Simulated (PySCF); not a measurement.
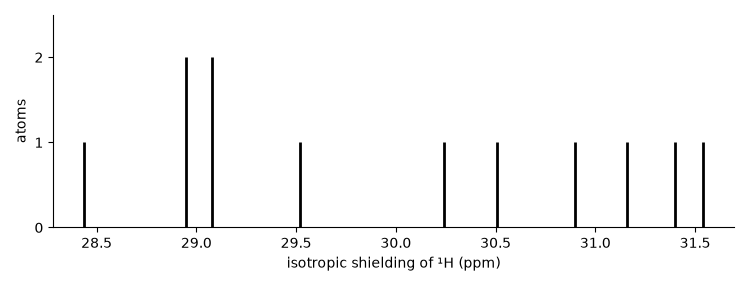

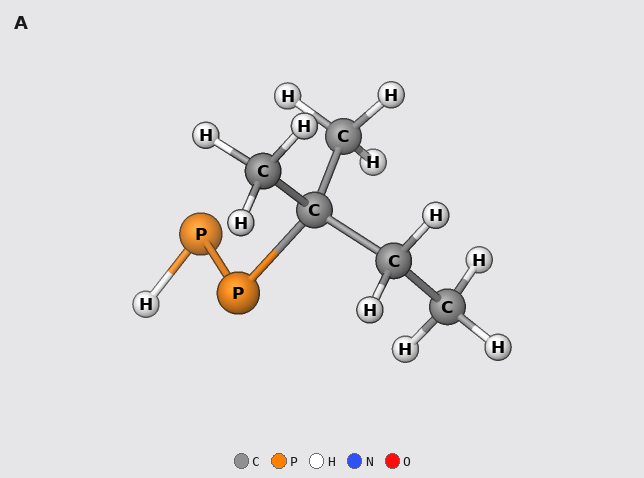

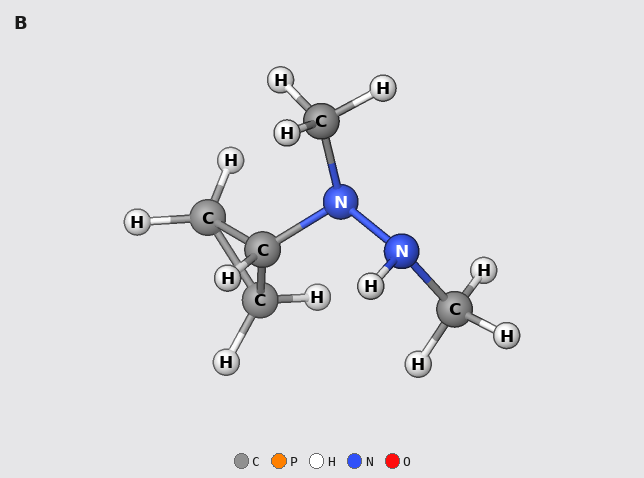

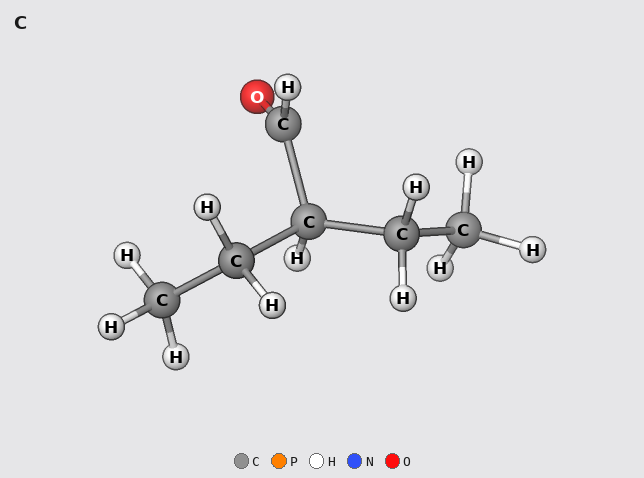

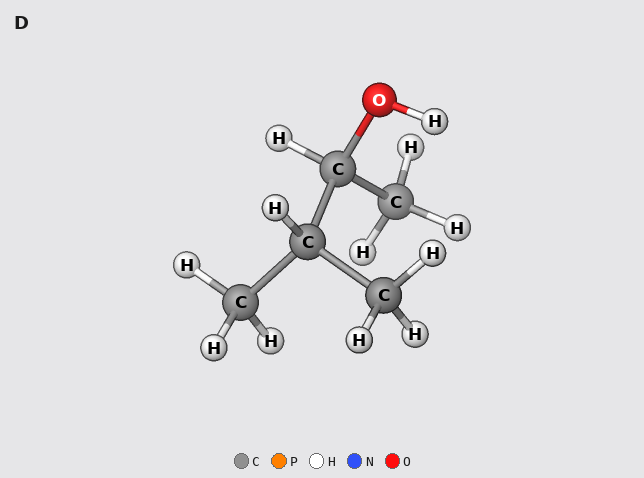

The sticks are computed shieldings of one of the molecules, for one fixed geometry (GFN2-xTB) with near-equal lines merged to their mean. Low shielding means a high chemical shift. Method: GIAO PBE0/pcSseg-1 NMR shielding, non-relativistic, gas phase (PySCF 2.14.0).

**Match the spectrum to a structure.**

B, `CNN(C)C1CC1`. Its 12 H atoms give lines at 28.44, 28.95 (2 atoms), 29.08 (2 atoms), 29.52, 30.24, 30.51, 30.90, 31.16, 31.40, 31.54 ppm.

The geometry is semi-empirical. Around P such bond lengths and angles can be off by a tenth of an ångström or more and by several degrees, and values that hang on the shape move with them.

Cost: 4 timed runs behind this (PBE0/pcSseg-1 NMR shielding; inputs of 18 to 19 atoms) took 53 s to 2 min of wall time each, on one thread (processor not recorded).
